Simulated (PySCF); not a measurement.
**C4H10ClNSi2 (SMILES N#C[SiH2][SiH2]CCCCl): density, localisation and related maps**

```xyz
18

N     3.3276    1.3981    1.6858
C     3.2235    0.7412    0.7521
Si    2.9691   -0.3420   -0.7496
Si    0.7958   -1.1495   -0.6953
C    -0.3487    0.1856    0.0424
C    -1.8137   -0.2373    0.0731
C    -2.6832    0.8712    0.6436
Cl   -4.3923    0.3611    0.7144
H     3.3027    0.5541   -1.8629
H     4.0336   -1.3432   -0.6364
H     0.3156   -1.4772   -2.0458
H     0.6591   -2.3690    0.1122
H    -0.2570    1.1101   -0.5325
H    -0.0239    0.4258    1.0573
H    -1.9291   -1.1349    0.6836
H    -2.1538   -0.4762   -0.9365
H    -2.3869    1.1229    1.6624
H    -2.6471    1.7655    0.0205
```

Geometry: GFN2-xTB.

Theory: PBE0/pcSseg-1, SCF density, gas phase, non-relativistic in PySCF.

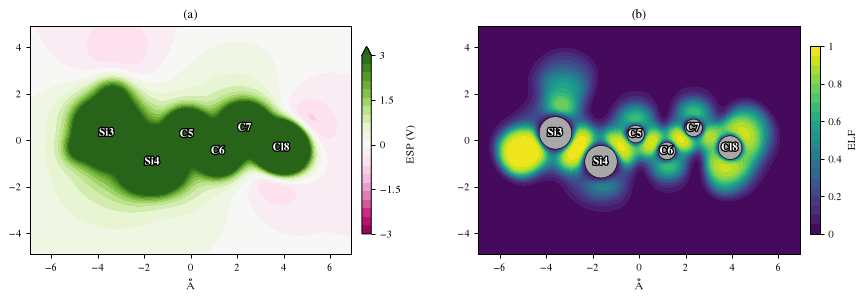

Figure 1. (a) molecular electrostatic potential; (b) ELF on the plane of atoms C6, C7 and Cl8. Grey discs cover the atomic cores in the ELF map.

Question: Read the bonding off the picture.

Answer:
- The plane passes through Si, C and Cl nuclei.
- C–C (1.52 Å): the ELF peaks at about 0.95 between the atoms, as expected for localised, covalent bonding.
- C–Cl (1.79 Å): the ELF peaks at about 0.90 between the atoms; localised, covalent bonding.
- Si–Si (2.32 Å): the ELF peaks at about 1 between the atoms, as expected for localised, covalent bonding.
- The ELF also peaks beside Cl8, away from the bonds: lone-pair regions.
- In this plane, outside the dense part of the molecule, the potential is most negative (−0.7 V) near Cl8.

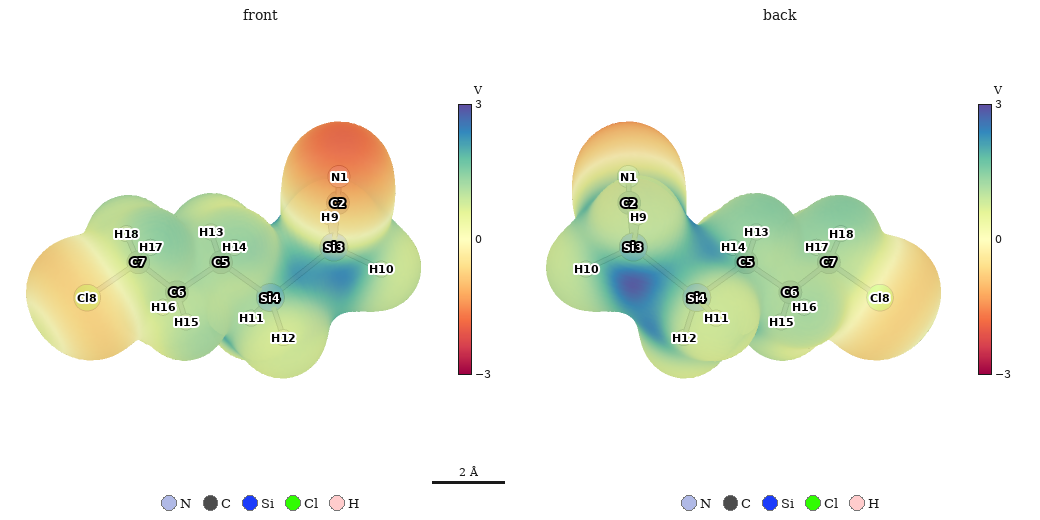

Figure 2. The electrostatic potential painted on the density surface at 0.004 e/bohr³, seen from the front and from behind; red is negative and blue positive.

Question: Which sites attract a positive test charge, and which a negative one?

Answer: A positive charge is drawn to the negative regions and a negative charge to the positive ones. The most negative region (about −1.9 V) lies over N1, the most positive (about +2.7 V) over Si3. Cl8 shows a σ-hole: about +0.5 V at the tip opposite its bond, against about −0.6 V on its flanks. N1 is a likely acceptor of a hydrogen bond.

Question: What dipole moment does the calculation give?

Answer: Its dipole moment is 3.32 D.

Cost: the PBE0/pcSseg-1 NMR shielding run behind this (18 atoms in its input) took 81 s on one thread of Arm Neoverse N1, with a peak memory of 0.9 GiB. The host was shared with other jobs.
